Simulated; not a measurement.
**SiC/TaN: a contact from a semiconductor to a metal**

Is SiC/TaN a contact for electrons or for holes? The semiconductor is SiC zinc blende(111), undoped, with its far face capped by hydrogen, and the metal is TaN rock salt(111), in direct contact. After relaxation the nearest pair at the metal is Ta–Si at 3.00 Å, at a slant. The common net has a side of 3.097 Å, which strains the semiconductor by +0.0 % and the metal by -0.9 %, against typed lattice constants near PBE's. The first steps treat the bulk crystals alone.

Calculated with an electronic-structure code; PBE DFT, plane waves, PAW files, in the first sound run; inputs show where later runs differ.

## (1) The starting structure

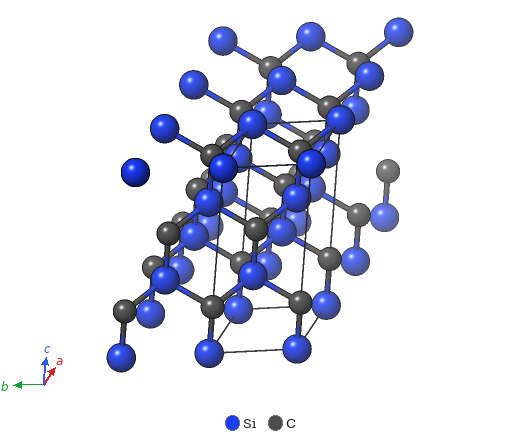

Start, viewed from a free direction; silicon blue, carbon dark grey. 3×2×1 cells are drawn. Bonds to atoms that aren't drawn are left out. Some periodic images of atoms are drawn too.

## (2) Layer spacing of the electrode, electrode SiC zinc blende(111)

The electrode is held to the junction's net and relaxed along the normal; its spacing is used for the ideal lead layers.

Input file input.yaml:

```yaml
crystal:
  lattice:
    - [3.097, 0.0, 0.0]
    - [-1.5485, 2.6820806755, 0.0]
    - [0.0, 0.0, 7.5866014998]
  atoms:
    - { symbol: Si, position: [0.0, 0.0, 0.0] }
    - { symbol: C, position: [0.0, 0.0, 0.25] }
    - { symbol: Si, position: [0.3333333333, 0.6666666667, 0.3333333333] }
    - { symbol: C, position: [0.3333333333, 0.6666666667, 0.5833333333] }
    - { symbol: Si, position: [0.6666666667, 0.3333333333, 0.6666666667] }
    - { symbol: C, position: [0.6666666667, 0.3333333333, 0.9166666667] }
kpoints:
  mp_grid: { grid: [12, 12, 4] }
scf:
  occupations: { method: fermi_dirac, width: 0.1 }
  max_iter: 150
hamiltonian:
  xc: pbe
relax:
  f_tol: 0.01
  max_steps: 40
  cell: { fix: [a, b, angles] }
```

Started as:

```bash
$ dft run input.yaml --threads 4 --pin off --max-ram 12288MiB --backend cpu --events-out ev --progress --plain --runs-dir out
```

Numbers of over 12 decimals in the logs are rounded to 6 here.

Log:

```text
Engine: dft, aarch64-unknown-linux-gnu
Pseudopotentials: kind: paw
Pseudopotential: Si, paw, valence charge 4, recommended cutoff 420 eV (normal), Si.paw
Pseudopotential: C, paw, valence charge 4, recommended cutoff 420 eV (normal), C.paw
Functional definition: PBE
  parameter kappa = 0.804
  parameter beta = 0.066725
  exchange = pbe_x(kappa = kappa, mu = beta*pi^2/3)
  correlation = pbe_c(beta = beta)
Crystal: 6 atoms, lattice volume = 63.017 Å³
Basis set: ecut = 420 eV, 1225 PW (Γ), exchange–correlation on 48×48×108 points (8 copies of the dense FFT grid, shifted against one another)
Bands: 18, of which v1, the nominal top of the filled ones, is band 12 counted from 1 (11 counted from 0)
Symmetry: 18 space group operations
Space group: R3m (ITA 160), of the structure as read, at distance tolerance 4.0e-5 Å
k-points: 69 of 576 (time reversal used)
Non-local potential: Si, projectors of the file, l = 0: 2, l = 1: 2, l = 2: 2
Non-local potential: C, projectors of the file, l = 0: 2, l = 1: 2, l = 2: 1
PAW form: soft (Blöchl's): semilocal exchange-correlation on the pseudo side does not see the compensation charge
PAW one-centre angular grid: Si, 110 points (default); XC on 64 Gauss nodes
PAW one-centre angular grid: C, 110 points (default); XC on 64 Gauss nodes
Initial density: superposition of atomic densities (neutral atoms: chi_scale 0, normalization atom), corrected by the library's trained network
Initial wavefunctions: pseudopotential atomic-orbital guess
Functional: x = pbe(κ = 0.804, μ = 0.219515), c = pbe(β = 0.066725)
SCF iter   1: F=—  HF=-2661.480583 eV  |F-HF|=—  |Δ(HF+E_count)|=         —  Δρ=2.38e-3  dr2=3.80e-3  ethr=1.77e-3  ⟨swp⟩=5.7  Hψ=7146  notcnv=0
preconditioner: auto → none  [insulator: Δε(μ)=1.348 eV  Ē_g=11.854 eV  σ=0.100 eV  W_gap=1.00  n_scr=4 (ndim 8)  ℏωp=22.9 eV  f_vac=0.000  D(μ)=0.00/eV (n_scr^D=0)  ε∞_Penn≈4.7]
SCF iter   2: F=—  HF=-2661.480514 eV  |F-HF|=—  |Δ(HF+E_count)|=   6.86e-5  Δρ=5.54e-4  dr2=5.85e-5  ethr=1.58e-5  ⟨swp⟩=2.3  Hψ=2590  notcnv=0
SCF iter   3: F=—  HF=-2661.480679 eV  |F-HF|=—  |Δ(HF+E_count)|=   1.65e-4  Δρ=2.58e-4  dr2=1.20e-5  ethr=2.44e-7  ⟨swp⟩=2.8  Hψ=1980  notcnv=0
iter 4 did not close the SCF: its close was put off for the readings that it lacked (scf_convergence_deferred on its scf_iter line)
SCF iter   4: F=-2661.480725 eV  HF=-2661.480725 eV  |F-HF|=1.88e-7  |Δ(HF+E_count)|=   4.61e-5  Δρ=1.36e-5  dr2=5.17e-8  ethr=5.01e-8  ⟨swp⟩=2.0  Hψ=1946  notcnv=0
iter 5 did not close the SCF: its close was put off for the readings that it lacked (scf_convergence_deferred on its scf_iter line)
SCF iter   5: F=-2661.480725 eV  HF=-2661.480725 eV  |F-HF|=7.41e-10  |Δ(HF+E_count)|=   2.12e-7  Δρ=1.49e-6  dr2=9.24e-10  ethr=2.16e-10  ⟨swp⟩=2.0  Hψ=1968  notcnv=0
SCF iter   6: F=-2661.480725 eV  HF=-2661.480725 eV  |F-HF|=3.09e-11  |Δ(HF+E_count)|=  8.72e-10  Δρ=2.40e-7  dr2=2.16e-11  ethr=3.85e-12  ⟨swp⟩=1.4  Hψ=3467  notcnv=0
SCF 1 converged in 6 iterations: F = -2661.480725 eV  dr2 = 2.16e-11
  greatest PAW one-centre occupation: 0.643 electrons in one spin orbital (limit 2), on the C atom at site 5 (counted from 0), in its partial waves of l = 0
relax step   1: F+E_penalty+E_count = -2661.48072521 eV  Δ(F+E_penalty+E_count) = +0.000e0 eV  max|allowed force component| = 6.019e-4 eV/Å  Δτ_max = 0.0000 Å  P = -0.028 GPa  Ω = 63.017 Å³  fix = [a, b, alpha, beta, gamma]  reactions: a -0.015, b -0.015 GPa  (6 SCF iters, dr2 threshold 1.00e-7 eV, accepted)
Crystal: 6 atoms, lattice volume = 63.013 Å³
Initial density: handed on by an earlier stage of this run
Initial wavefunctions: those handed on with the density
iter 1 solved again at ethr=1.37e-9 eV; its pass at ethr=3.10e-3 eV (dr2=3.29e-7 eV) is discarded
SCF iter   1: F=—  HF=-2661.480711 eV  |F-HF|=—  |Δ(HF+E_count)|=         —  Δρ=2.20e-5  dr2=3.34e-7  ethr=1.37e-9  ⟨swp⟩=2.7  Hψ=6870  notcnv=0
preconditioner: auto → none  [insulator: Δε(μ)=1.373 eV  Ē_g=11.864 eV  σ=0.100 eV  W_gap=1.00  n_scr=4 (ndim 8)  ℏωp=22.9 eV  f_vac=0.000  D(μ)=0.00/eV (n_scr^D=0)  ε∞_Penn≈4.7]
SCF iter   2: F=—  HF=-2661.480735 eV  |F-HF|=—  |Δ(HF+E_count)|=   2.39e-5  Δρ=5.92e-6  dr2=1.72e-8  ethr=1.37e-9  ⟨swp⟩=2.0  Hψ=2070  notcnv=0
iter 3 did not close the SCF: its close was put off for the readings that it lacked (scf_convergence_deferred on its scf_iter line)
SCF iter   3: F=-2661.480735 eV  HF=-2661.480735 eV  |F-HF|=8.64e-11  |Δ(HF+E_count)|=   4.45e-9  Δρ=1.91e-6  dr2=1.30e-9  ethr=7.19e-11  ⟨swp⟩=2.1  Hψ=2054  notcnv=0
iter 4 did not close the SCF: its close was put off for the readings that it lacked (scf_convergence_deferred on its scf_iter line)
SCF iter   4: F=-2661.480735 eV  HF=-2661.480735 eV  |F-HF|=1.64e-11  |Δ(HF+E_count)|=  2.50e-11  Δρ=3.09e-7  dr2=2.37e-11  ethr=5.40e-12  ⟨swp⟩=2.0  Hψ=2072  notcnv=0
iter 5 did not close the SCF: its close was put off for the readings that it lacked (scf_convergence_deferred on its scf_iter line)
SCF iter   5: F=-2661.480735 eV  HF=-2661.480735 eV  |F-HF|=9.09e-13  |Δ(HF+E_count)|=  1.86e-11  Δρ=2.91e-8  dr2=3.26e-13  ethr=1.00e-12  ⟨swp⟩=1.0  Hψ=1242  notcnv=0
iter 6 did not close the SCF: its close was put off for the readings that it lacked (scf_convergence_deferred on its scf_iter line)
SCF iter   6: F=-2661.480735 eV  HF=-2661.480735 eV  |F-HF|=4.55e-13  |Δ(HF+E_count)|=  4.55e-13  Δρ=5.73e-9  dr2=1.10e-14  ethr=1.00e-12  ⟨swp⟩=1.0  Hψ=1242  notcnv=0
SCF iter   7: F=-2661.480735 eV  HF=-2661.480735 eV  |F-HF|=0.00e0  |Δ(HF+E_count)|=  1.36e-12  Δρ=1.24e-9  dr2=7.56e-16  ethr=1.00e-12  ⟨swp⟩=1.0  Hψ=2760  notcnv=0
SCF 2 converged in 7 iterations: F = -2661.480735 eV  dr2 = 7.56e-16
relax step   2: F+E_penalty+E_count = -2661.48073472 eV  Δ(F+E_penalty+E_count) = -9.504e-6 eV  max|allowed force component| = 1.022e-3 eV/Å  Δτ_max = 0.0000 Å  P = -0.011 GPa  Ω = 63.013 Å³  energy of the carried Pulay correction = +8.637e-6 eV  fix = [a, b, alpha, beta, gamma]  reactions: a -0.010, b -0.010 GPa  (7 SCF iters, dr2 threshold 7.10e-9 eV, accepted)
Initial wavefunctions: pseudopotential atomic-orbital guess (no wavefunctions were taken with the density)
iter 1 solved again at ethr=7.88e-8 eV; its pass at ethr=3.10e-3 eV (dr2=1.89e-5 eV) is discarded
SCF iter   1: F=—  HF=-2661.480711 eV  |F-HF|=—  |Δ(HF+E_count)|=         —  Δρ=4.10e-6  dr2=4.73e-9  ethr=7.88e-8  ⟨swp⟩=3.0  Hψ=10492  notcnv=0
eigensolver tolerance schedule: the retry pair's looser diagonalisation over-reported the residual by 3996.91 of it (diagonalisation noise at 0.11 of the residual, at the tolerance the schedule requests for it); recorded, not acted on — ethr = c·dr2/N_el stays at c = 1.0e-1
SCF iter   2: F=—  HF=-2661.480735 eV  |F-HF|=—  |Δ(HF+E_count)|=   2.40e-5  Δρ=2.24e-6  dr2=1.79e-9  ethr=1.97e-11  ⟨swp⟩=3.0  Hψ=2815  notcnv=0
SCF iter   3: F=—  HF=-2661.480735 eV  |F-HF|=—  |Δ(HF+E_count)|=  2.13e-10  Δρ=1.44e-6  dr2=6.54e-10  ethr=7.44e-12  ⟨swp⟩=1.0  Hψ=1242  notcnv=0
SCF iter   4: F=—  HF=-2661.480735 eV  |F-HF|=—  |Δ(HF+E_count)|=  4.27e-11  Δρ=9.20e-7  dr2=2.44e-10  ethr=2.73e-12  ⟨swp⟩=1.0  Hψ=1242  notcnv=0
SCF iter   5: F=—  HF=-2661.480735 eV  |F-HF|=—  |Δ(HF+E_count)|=  1.82e-12  Δρ=7.00e-7  dr2=1.37e-10  ethr=1.02e-12  ⟨swp⟩=1.0  Hψ=1242  notcnv=0
SCF iter   6: F=—  HF=-2661.480735 eV  |F-HF|=—  |Δ(HF+E_count)|=  9.09e-13  Δρ=5.39e-7  dr2=8.16e-11  ethr=1.00e-12  ⟨swp⟩=1.0  Hψ=1242  notcnv=0
iter 7 did not close the SCF: its close was put off for the readings that it lacked (scf_convergence_deferred on its scf_iter line)
SCF iter   7: F=-2661.480735 eV  HF=-2661.480735 eV  |F-HF|=1.82e-12  |Δ(HF+E_count)|=  9.09e-13  Δρ=2.86e-7  dr2=2.31e-11  ethr=1.00e-12  ⟨swp⟩=1.0  Hψ=1242  notcnv=0
iter 8 did not close the SCF: its close was put off for the readings that it lacked (scf_convergence_deferred on its scf_iter line)
SCF iter   8: F=-2661.480735 eV  HF=-2661.480735 eV  |F-HF|=4.55e-13  |Δ(HF+E_count)|=  9.09e-13  Δρ=1.04e-7  dr2=3.04e-12  ethr=1.00e-12  ⟨swp⟩=1.0  Hψ=1242  notcnv=0
iter 9 did not close the SCF: its close was put off for the readings that it lacked (scf_convergence_deferred on its scf_iter line)
SCF iter   9: F=-2661.480735 eV  HF=-2661.480735 eV  |F-HF|=4.55e-13  |Δ(HF+E_count)|=  9.09e-13  Δρ=3.64e-8  dr2=3.63e-13  ethr=1.00e-12  ⟨swp⟩=1.0  Hψ=1242  notcnv=0
iter 10 did not close the SCF: its close was put off for the readings that it lacked (scf_convergence_deferred on its scf_iter line)
SCF iter  10: F=-2661.480735 eV  HF=-2661.480735 eV  |F-HF|=1.36e-12  |Δ(HF+E_count)|=  4.55e-13  Δρ=3.81e-10  dr2=8.67e-17  ethr=1.00e-12  ⟨swp⟩=1.0  Hψ=1242  notcnv=0
SCF iter  11: F=-2661.480735 eV  HF=-2661.480735 eV  |F-HF|=9.09e-13  |Δ(HF+E_count)|=  9.09e-13  Δρ=4.02e-10  dr2=8.26e-17  ethr=1.00e-12  ⟨swp⟩=1.0  Hψ=2766  notcnv=0
SCF 3 converged in 11 iterations: F = -2661.480735 eV  dr2 = 8.26e-17
relax step   3: F+E_penalty+E_count = -2661.48073472 eV  Δ(F+E_penalty+E_count) = +2.274e-12 eV  max|allowed force component| = 1.022e-3 eV/Å  Δτ_max = 0.0000 Å  P = -0.012 GPa  Ω = 63.013 Å³  fix = [a, b, alpha, beta, gamma]  reactions: a -0.011, b -0.011 GPa  stress off target by 1.37e-2 GPa on what of the cell is left free  SCF on the basis re-selected at this cell (its energy is not comparable with the rows above)  (11 SCF iters)
basis re-selected at this cell: Δ(F+E_penalty+E_count) = +2.274e-12 eV, ΔP = -0.000 GPa vs the last step (what re-selecting the basis moved, of the pressure what is left beyond the Pulay correction that the steps carried, after the strain that the cell walked since its last selection, with what the two solves' SCF thresholds leave and, on support functions, any second-order correction that the steps lacked; it is no  [...]
SCF converged after 11 iterations
Free energy (F): -2661.480735 eV
Harris-Foulkes:  -2661.480735 eV  (|F-HF|=9.09e-13)
Internal energy: -2661.480680 eV  (E = F + TS)
E sigma→0 (E₀):  -2661.480708 eV
Entropy (-TS):   -0.000054 eV (-0.009 meV/atom)
Fermi energy:    10.071551 eV
--- Per-component energies (eV) ---
  E_band       = 82.509951
  E_kinetic    = 404.742827
  E_local      = -315.956988  (includes V_loc(G=0)·N_el)
  E_nonlocal   = 154.990211
  E_hartree    = 96.611039
  E_xc         = -315.708293
  E_vxc        = -327.066085  (∫ρ·V_xc dr)
  E_paw        = -1836.062422  (= ΣΔE_a)
  E_vpaw       = -27.422126  (= ΣTr[D̂ρ^β])
  E_aug_tail   = 0.000034  (compensation charges beyond the density's cutoff)
  E_ewald      = -850.097088
  E_smearing   = -0.000054  (= −TS)
  E_closure    = 0.000000  (closes the sum)
  Σ components = -2661.480735   (vs F -2661.480735, Δ=0.00e0)
--- Forces (eV/Å), atoms counted from 1 ---
  atom   1  Si    -0.00000000     0.00000000     0.00102225
  atom   2  C      0.00000000    -0.00000000    -0.00102214
  atom   3  Si    -0.00000000     0.00000000     0.00102225
  atom   4  C      0.00000000    -0.00000000    -0.00102214
  atom   5  Si    -0.00000000     0.00000000     0.00102225
  atom   6  C      0.00000000    -0.00000000    -0.00102214
  max |Σ_I F_I| component: 3.54e-7 eV/Å
--- Stress (GPa, compression-positive) ---
       -0.010601       0.000000      -0.000000
        0.000000      -0.010601      -0.000000
       -0.000000      -0.000000      -0.013740
  P = ⅓ Tr σ = -0.0116 GPa (-0.116 kbar)
--- Relaxed structure (2 steps of the walk, 2 accepted, 1 SCFs on fresh bases) ---
  F+E_penalty+E_count = -2661.48073472 eV   max|allowed force component| = 1.022e-3 eV/Å   (the final SCF, on the basis selected at the relaxed cell)
  cell:  # Å, volume = 63.0125 Å³
    - [3.097000, 0, 0]
    - [-1.548500, 2.682081, 0]
    - [0, 0, 7.586017]
  atoms:
    - { symbol: Si, position: [0, 0, -3.873759538431512e-6] }
    - { symbol: C, position: [0, 0, 0.250004] }
    - { symbol: Si, position: [0.333333, 0.666667, 0.333329] }
    - { symbol: C, position: [0.333333, 0.666667, 0.583337] }
    - { symbol: Si, position: [0.666667, 0.333333, 0.666663] }
    - { symbol: C, position: [0.666667, 0.333333, 0.916671] }
```

The job ended after 6.6 s (4 threads of Arm Neoverse V1, shared host; peak memory 0.43 GiB).

Little changed from the start: no atom moved by 0.005 Å and no cell edge by 0.1 %.

This step gave:

- free energy: -2661.4807 eV
- Fermi energy: 10.07 eV
- pressure: -0.01165 GPa

(Continued in part 2 of 6.)

[Logs are printed without paths, hosts, clocks, repeated set-up lines and the standing remarks that a program may print on its own settings, such as how far it seeks lower states.]

[Hosts, paths, dates, database ids (printed as entryN), source tags and the programs' standing remarks are cut or masked in the printed files.]
